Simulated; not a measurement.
# Simulated STM of Hf2CS2 MXene, 3 layers, AB, part 2 of 3

Aim: Tersoff-Hamann images and vacuum spectra of Hf2CS2 MXene, 3 layers, AB.

Plane-wave DFT, PBE-D4, built-in PAW (the session's first sound run).

So far. Step 2 (Relaxation): The lattice constant a goes from 3.289 to 3.417 Å.

## (3) Images and spectra

This step: plane-wave DFT, PBE-D4, built-in PAW; Tersoff-Hamann images.

In the Tersoff-Hamann model the current follows the density of the states between the Fermi level and the bias, at the tip's place. That density is a faint tail, so the mesh is dense, empty bands are added and converged tightly, and narrow windows give the spectrum.

The cell differs from the one that the last finished run ended in (c 80.361 → 40.305 Å).

Input file input.yaml:

```yaml
crystal:
  lattice:
    - [3.4166463239, 0.0, 0.0]
    - [-1.7083231619, 2.9589025122, 0.0]
    - [0.0, 0.0, 40.3054230165]
  atoms:
    - { symbol: S, position: [0.3333333333, 0.6666666667, 0.2108897355] }
    - { symbol: Hf, position: [0.6666666667, 0.3333333333, 0.2495209064] }
    - { symbol: C, position: [0.0, 0.0, 0.28217944] }
    - { symbol: Hf, position: [0.3333333333, 0.6666666667, 0.3147909986] }
    - { symbol: S, position: [0.6666666667, 0.3333333333, 0.3533811006] }
    - { symbol: S, position: [0.6666666667, 0.3333333333, 0.4356942911] }
    - { symbol: Hf, position: [0.0, 0.0, 0.4741606002] }
    - { symbol: C, position: [0.3333333333, 0.6666666667, 0.5067833135] }
    - { symbol: Hf, position: [0.6666666667, 0.3333333333, 0.5393619246] }
    - { symbol: S, position: [0.0, 0.0, 0.5778797181] }
    - { symbol: S, position: [0.3333333333, 0.6666666667, 0.6466867128] }
    - { symbol: Hf, position: [0.6666666667, 0.3333333333, 0.6852832146] }
    - { symbol: C, position: [0.0, 0.0, 0.7178499961] }
    - { symbol: Hf, position: [0.3333333333, 0.6666666667, 0.7505055499] }
    - { symbol: S, position: [0.6666666667, 0.3333333333, 0.7891102645] }
kpoints:
  mp_grid: { grid: [24, 24, 1] }
hamiltonian:
  xc: pbe
  dispersion: d4
scf:
  occupations: { method: fermi_dirac, width: 0.05 }
  convergence: { dr2_threshold: 1.0e-09 }
  n_extra_bands: 24
efield:
  axis: 3
  dipole_correction: true
  ramp_position: 0.97
  ramp_width: 0.06
output:
  band_densities:
    - { e_range: [-0.8, 0] }
    - { e_range: [-2.0, 0] }
    - { e_range: [-3.0, 0] }
    - { e_range: [0, 0.8] }
    - { e_range: [0, 2.0] }
    - { e_range: [0, 3.0] }
    - { e_range: [-3.0, -2.8] }
    - { e_range: [-2.8, -2.6] }
    - { e_range: [-2.6, -2.4] }
    - { e_range: [-2.4, -2.2] }
    - { e_range: [-2.2, -2.0] }
    - { e_range: [-2.0, -1.8] }
    - { e_range: [-1.8, -1.6] }
    - { e_range: [-1.6, -1.4] }
    - { e_range: [-1.4, -1.2] }
    - { e_range: [-1.2, -1.0] }
    - { e_range: [-1.0, -0.8] }
    - { e_range: [-0.8, -0.6] }
    - { e_range: [-0.6, -0.4] }
    - { e_range: [-0.4, -0.2] }
    - { e_range: [-0.2, 0.0] }
    - { e_range: [0.0, 0.2] }
    - { e_range: [0.2, 0.4] }
    - { e_range: [0.4, 0.6] }
    - { e_range: [0.6, 0.8] }
    - { e_range: [0.8, 1.0] }
    - { e_range: [1.0, 1.2] }
    - { e_range: [1.2, 1.4] }
    - { e_range: [1.4, 1.6] }
    - { e_range: [1.6, 1.8] }
    - { e_range: [1.8, 2.0] }
    - { e_range: [2.0, 2.2] }
    - { e_range: [2.2, 2.4] }
    - { e_range: [2.4, 2.6] }
    - { e_range: [2.6, 2.8] }
    - { e_range: [2.8, 3.0] }
  band_residual_tolerance: 0.0001
  dos: { projected: true, e_range: [-5, 4] }
  write_potential: true
  write_density: true
  volumetric_format: npy
```

On the command line:

```
$ dft run input.yaml --threads 4 --pin off --max-ram 6144MiB --backend cpu --events-out ev --progress --plain --runs-dir out
```

Numbers of over 12 decimals in the logs are rounded to 6 here.

Output:

```text
[...]
Crystal: 15 atoms, lattice volume = 407.469 Å³
Basis set: ecut = 420 eV, 7959 PW (Γ)
Bands: 126, of which v1, the nominal top of the filled ones, is band 102 counted from 1 (101 counted from 0)
Symmetry: 6 space group operations
[...]
k-points: 61 of 576 (time reversal used)
[...]
SCF iter   1: F=—  HF=-100515.315205 eV  |F-HF|=—  |Δ(HF+E_count)|=         —  Δρ=2.55e-3  dr2=9.58e-2  ethr=1.77e-3  p=0.000 e·Å  D=6.79e-5 V/Å  ΔV_dip=-0.00 eV  dr2_dipole=5.24e-3  V_vac-E_F(+/−)=6.18/6.19 eV  ⟨swp⟩=6.5  Hψ=30398  notcnv=0  defer=532
efield: sawtooth ramp at fractional position 0.9700 (set: `efield.ramp_position`, or a place that a band, a saddle search or an elastic batch's reference lends), width 0.0600; the density the first Hamiltonian is built on has a dipole p = 0.000 e·Å; the dipole correction subtracts the counter field D = 6.79e-5 V/Å, which shifts the + side's vacuum level by -0.00 eV against the − side's; the planar-averaged density in the ramp window peaks in size at 3.8e-5 e/Å³
[...]
SCF iter   2: F=—  HF=-100515.334082 eV  |F-HF|=—  |Δ(HF+E_count)|=   1.89e-2  Δρ=2.14e-3  dr2=5.95e-2  ethr=4.69e-5  p=0.001 e·Å  D=3.94e-4 V/Å  ΔV_dip=-0.02 eV  dr2_dipole=1.21e-5  V_vac-E_F(+/−)=6.20/6.21 eV  ⟨swp⟩=2.9  Hψ=15809  notcnv=0  defer=903
[...]
SCF iter   9: F=-100515.324206 eV  HF=-100515.324206 eV  |F-HF|=1.60e-10  |Δ(HF+E_count)|=   1.91e-9  Δρ=2.48e-7  dr2=3.88e-10  ethr=1.00e-12  p=0.000 e·Å  D=2.17e-4 V/Å  ΔV_dip=-0.01 eV  dr2_dipole=1.24e-10  V_vac-E_F(+/−)=6.13/6.14 eV  ⟨swp⟩=16.8  Hψ=35858  notcnv=0
SCF 1 converged in 9 iterations: F = -100515.324206 eV  dr2 = 3.88e-10
[...]
SCF converged after 9 iterations
Free energy (F): -100515.324206 eV
[...]
Internal energy: -100515.299835 eV  (E = F + TS)
E sigma→0 (E₀):  -100515.312021 eV
Entropy (-TS):   -0.024372 eV (-1.625 meV/atom)
Fermi energy:    6.232105 eV
Dipole field:    D = 0.000207 V/Å  (p = 0.000465 e·Å, saw-weighted, corrected)
Work function:   Φ+ = 6.1289 eV   Φ− = 6.1373 eV
Levels:          The Fermi level and band energies are counted from a zero that moves with the ramp; work functions are not
[...]
--- Band table (eV; the first three rows and the last of 61) ---
  k-point 0: bands = [... 98 lower, 6.6718, 6.6718, 6.6964, 6.6964, 7.7956, 7.7956, 7.8208, 7.8208, ... 20 higher]
  k-point 1: bands = [... 98 lower, 6.4680, 6.4828, 6.5603, 6.5826, 7.8106, 7.8338, 7.8476, 7.9056, ... 20 higher]
  k-point 2: bands = [... 98 lower, 6.2395, 6.2761, 6.3178, 6.3372, 7.6902, 7.7328, 7.7495, 8.1433, ... 20 higher]
  k-point 60: bands = [... 98 lower, 4.1270, 4.1277, 4.1277, 4.5005, 9.0130, 9.0250, 9.0269, 9.1124, ... 20 higher]
--- Band densities, each state counted as filled ---
  window                                       electrons  max residual (eV)  cut levels
  e_range: [-0.8, 0]                            3.048611             5.1e-6           0
  e_range: [-2, 0]                             17.163194             5.1e-6           0
  e_range: [-3, 0]                             35.152778             5.1e-6           0
  e_range: [0, 0.8]                             2.187500             4.3e-5           0
  e_range: [0, 2]                               6.444444             4.3e-5           0
  e_range: [0, 3]                              11.090278             4.3e-5           0
  e_range: [-3, -2.8]                           2.298611             2.1e-6           0
  e_range: [-2.8, -2.6]                         4.781250             2.0e-6           0
  e_range: [-2.6, -2.4]                         5.076389             2.1e-6           0
  e_range: [-2.4, -2.2]                         2.923611             1.8e-6           0
  e_range: [-2.2, -2]                           2.909722             2.3e-6           0
  e_range: [-2, -1.8]                           2.729167             2.0e-6           0
  e_range: [-1.8, -1.6]                         2.871528             2.5e-6           0
  e_range: [-1.6, -1.4]                         2.739583             2.5e-6           0
  e_range: [-1.4, -1.2]                         2.468750             2.1e-6           0
  e_range: [-1.2, -1]                           1.482639             2.6e-6           0
  e_range: [-1, -0.8]                           1.822917             2.1e-6           0
  e_range: [-0.8, -0.6]                         1.322917             2.2e-6           0
  e_range: [-0.6, -0.4]                         0.670139             2.6e-6           0
  e_range: [-0.4, -0.2]                         0.489583             2.2e-6           0
  e_range: [-0.2, 0]                            0.565972             5.1e-6           0
  e_range: [0, 0.2]                             0.604167             3.7e-5           0
  e_range: [0.2, 0.4]                           0.548611             4.3e-5           0
  e_range: [0.4, 0.6]                           0.409722             4.0e-5           0
  e_range: [0.6, 0.8]                           0.625000             3.2e-5           0
  e_range: [0.8, 1]                             0.562500             2.7e-5           0
  e_range: [1, 1.2]                             0.604167             3.4e-5           0
  e_range: [1.2, 1.4]                           0.750000             3.4e-5           0
  e_range: [1.4, 1.6]                           0.750000             3.4e-5           0
  e_range: [1.6, 1.8]                           0.774306             3.4e-5           0
  e_range: [1.8, 2]                             0.815972             3.4e-5           0
  e_range: [2, 2.2]                             0.836806             2.8e-5           0
  e_range: [2.2, 2.4]                           0.708333             3.4e-5           0
  e_range: [2.4, 2.6]                           0.708333             3.2e-5           0
  e_range: [2.6, 2.8]                           0.927083             3.2e-5           0
  e_range: [2.8, 3]                             1.465278             3.3e-5           0
```

Elapsed: 3.1 min, on 4 threads of Arm Neoverse V1, shared host; peak memory 3.4 GiB.

Numbers from this step:

```
energy at zero smearing   : -100515.3120 eV
work function, upper face : 6.129 eV
dipole along the normal   : 4.65e-4 e·Å
decay constant at -0.8 V  : 1.335 Å⁻¹
decay constant at -2 V    : 1.451 Å⁻¹
decay constant at -3 V    : 1.505 Å⁻¹
decay constant at +0.8 V  : 1.360 Å⁻¹
decay constant at +2 V    : 1.226 Å⁻¹
decay constant at +3 V    : 1.084 Å⁻¹
```

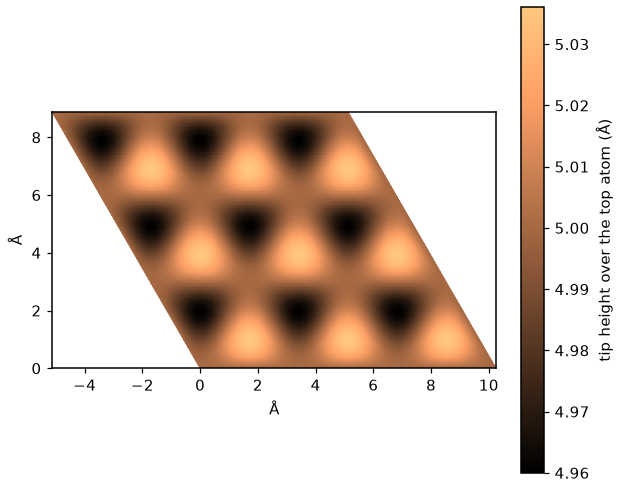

Tip height over the top atom over a1 and a2. Constant current at the density 4.507e-07 e/Å^3, sample bias +2 V. The cell is repeated, with its origin at the lower left corner.

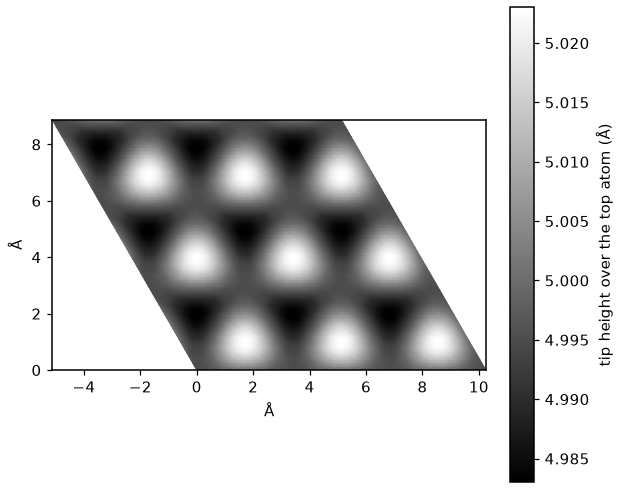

Tip height over the top atom over a1 and a2. Constant current at the density 2.012e-06 e/Å^3, sample bias +3 V. The cell is repeated, with its origin at the lower left corner.

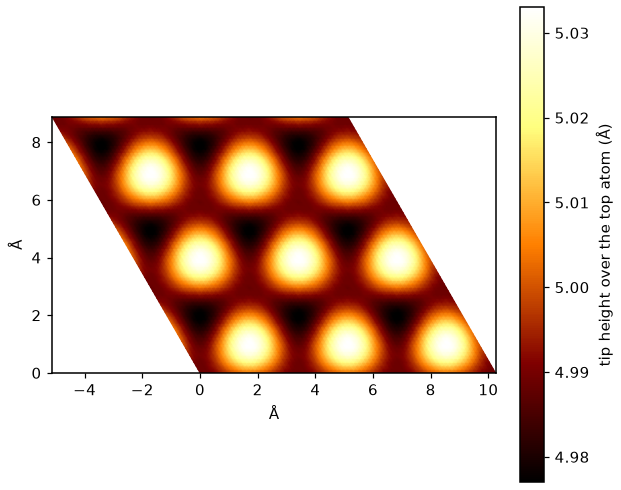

Tip height over the top atom over a1 and a2. Constant current at the density 1.431e-07 e/Å^3, sample bias -0.8 V. The cell is repeated, with its origin at the lower left corner.

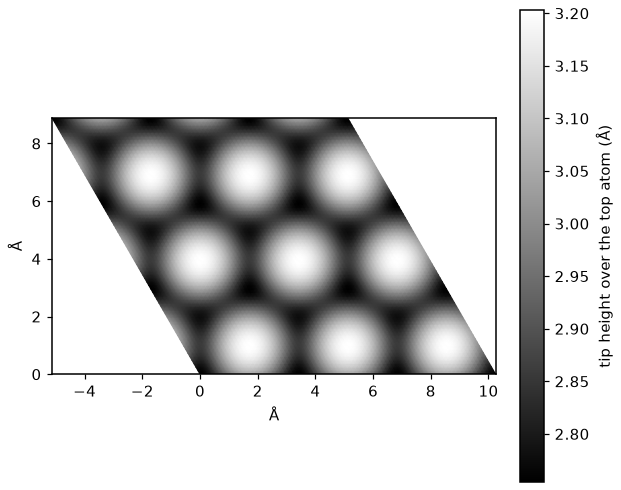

Tip height over the top atom over a1 and a2. Constant current at the density 1.242e-04 e/Å^3, sample bias -3 V. The cell is repeated, with its origin at the lower left corner.

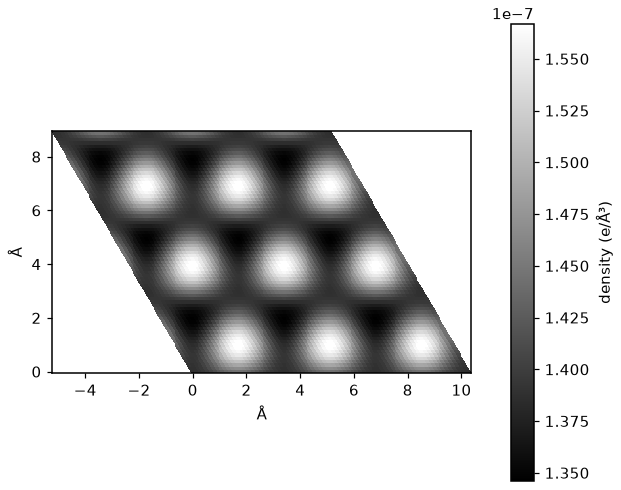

Density over a1 and a2. Constant height 5 Å over the top atom, sample bias -0.8 V. The cell is repeated, with its origin at the lower left corner.

Table of local density of states 4 A over the top atom by energy, zero at the Fermi level; values in e/(Å³ eV):

| energy (eV) | mean over the cell | over S (atom 15) | over Hf (atom 14) |
| --- | --- | --- | --- |
| -2.90 | 9.6e-7 | 1.3e-6 | 8.4e-7 |
| -2.50 | 1.5e-6 | 2.7e-6 | 1.3e-6 |
| -2.10 | 2.3e-6 | 3.3e-6 | 1.9e-6 |
| -1.50 | 1.5e-6 | 2.7e-6 | 7.0e-7 |
| -1.10 | 1.5e-6 | 2.6e-6 | 7.3e-7 |
| -0.70 | 3.1e-6 | 3.9e-6 | 2.6e-6 |
| -0.30 | 2.8e-6 | 3.4e-6 | 2.4e-6 |
| -0.10 | 1.7e-6 | 2.2e-6 | 1.3e-6 |
| 0.30 | 8.6e-7 | 1.3e-6 | 4.6e-7 |
| 0.70 | 1.7e-6 | 2.3e-6 | 1.1e-6 |
| 1.10 | 2.2e-6 | 2.8e-6 | 1.7e-6 |
| 1.50 | 3.9e-6 | 4.5e-6 | 3.3e-6 |
| 2.10 | 8.3e-6 | 9.4e-6 | 7.4e-6 |
| 2.50 | 9.2e-6 | 1.0e-5 | 8.4e-6 |
| 2.90 | 1.7e-5 | 1.9e-5 | 1.6e-5 |

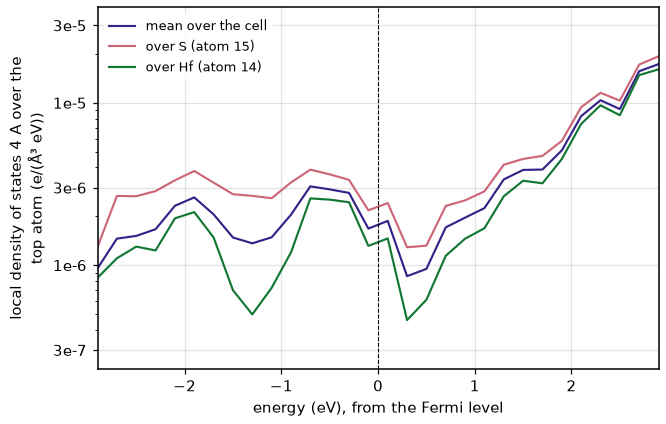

Local density of states 4 A over the top atom against energy.

States from -2 to 0 eV. Planar mean of the window's density against height over the top atom:

| height over the top atom (Å) | planar mean of the window's density (e/Å³) |
| --- | --- |
| 1.50 | 0.00738 |
| 1.75 | 0.00344 |
| 2.00 | 0.00160 |
| 2.25 | 7.5e-4 |
| 2.50 | 3.5e-4 |
| 2.75 | 1.7e-4 |
| 3.00 | 8.0e-5 |
| 3.25 | 3.8e-5 |
| 3.50 | 1.8e-5 |
| 3.75 | 8.9e-6 |
| 4.00 | 4.3e-6 |
| 4.25 | 2.1e-6 |
| 4.50 | 1.0e-6 |
| 4.75 | 5.0e-7 |
| 5.00 | 2.4e-7 |
| 5.25 | 1.2e-7 |
| 5.50 | 5.9e-8 |
| 5.75 | 2.9e-8 |
| 6.00 | 1.5e-8 |
| 6.25 | 7.3e-9 |
| 6.50 | 3.7e-9 |
| 6.75 | 1.8e-9 |

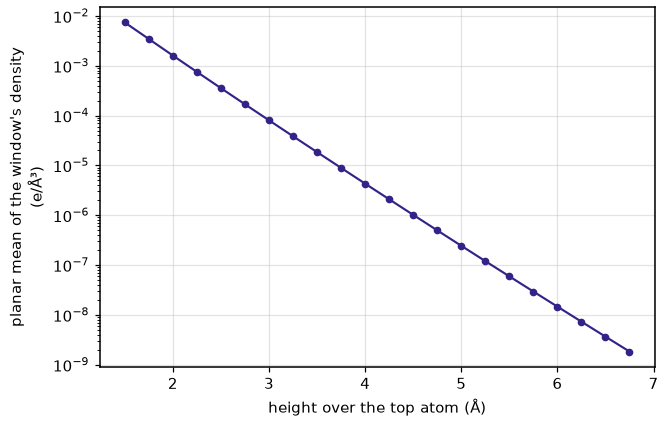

Planar mean of the window's density against height over the top atom.

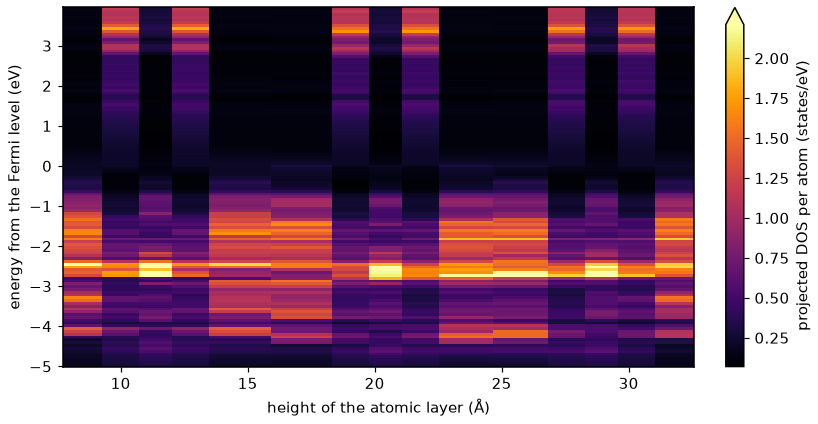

Projected DOS per atom over height of the atomic layer and energy from the Fermi level. Layers: S Hf C Hf S S Hf C Hf S S Hf C Hf S from below.

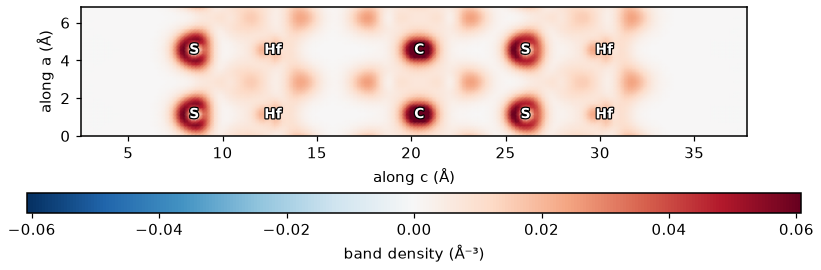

Band density in the ca plane at fractional y = 0.667, with atoms of S and Hf and C within 0.2 Å of it. The far vacuum is left out of the map.

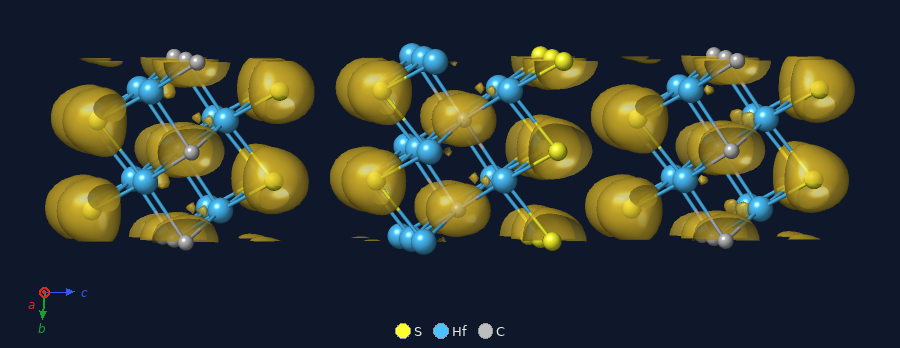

Surface of band density = 0.019 Å⁻³, which holds about 50 % of the integral of its size. 2×2×1 cells are drawn. Bonds to atoms that aren't drawn are left out.

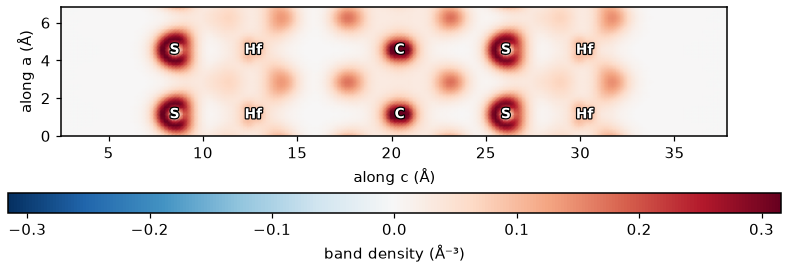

Band density in the ca plane at fractional y = 0.667, with atoms of S and Hf and C within 0.2 Å of it. The far vacuum is left out of the map.

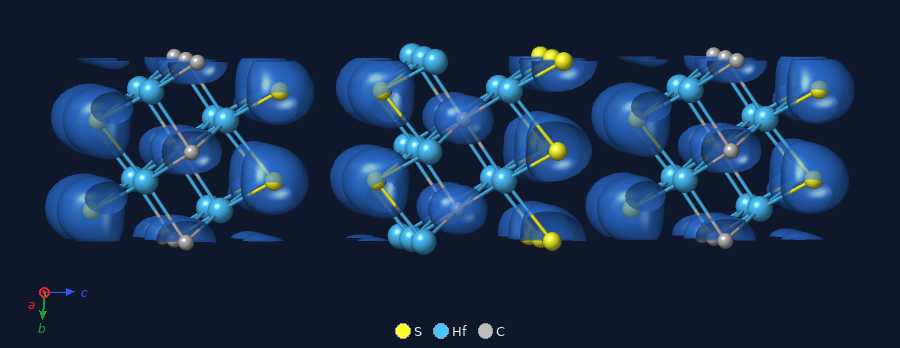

Surface of band density = 0.1 Å⁻³, which holds about 50 % of the integral of its size. 2×2×1 cells are drawn. Bonds to atoms that aren't drawn are left out.

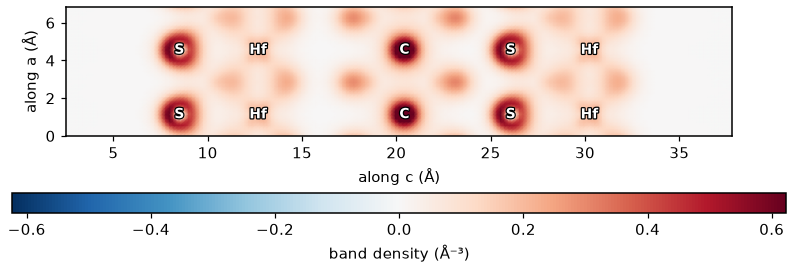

Band density in the ca plane at fractional y = 0.667, with atoms of S and Hf and C within 0.2 Å of it. The far vacuum is left out of the map.

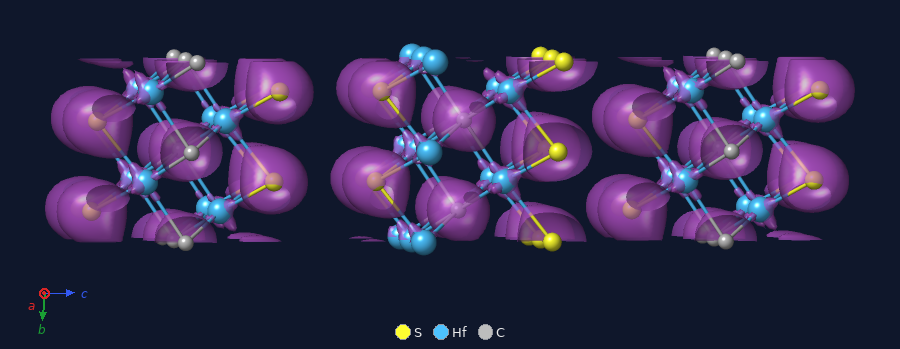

Surface of band density = 0.19 Å⁻³, which holds about 50 % of the integral of its size. 2×2×1 cells are drawn. Bonds to atoms that aren't drawn are left out.

By hand: a state at energy E under a flat barrier decays with κ = 0.512 √(barrier in eV) Å⁻¹. For the window at +0.8 V the mean barrier is 6.13 − (+0.40) = 5.73 eV, so κ = 1.23 Å⁻¹ for states at the zone centre; the fit gives 1.36 Å⁻¹. It is larger, as for states with momentum along the surface, which decay faster.

Over the biases and setpoints the corrugation runs from 0.040 to 0.55 Å.

(Continued in part 3 of 3.)

[Logs are printed without paths, hosts, clocks, repeated set-up lines and the standing remarks that a program may print on its own settings, such as how far it seeks lower states.]

[Hosts, paths, dates, database ids (printed as entryN), source tags and the programs' standing remarks are cut or masked in the printed files.]
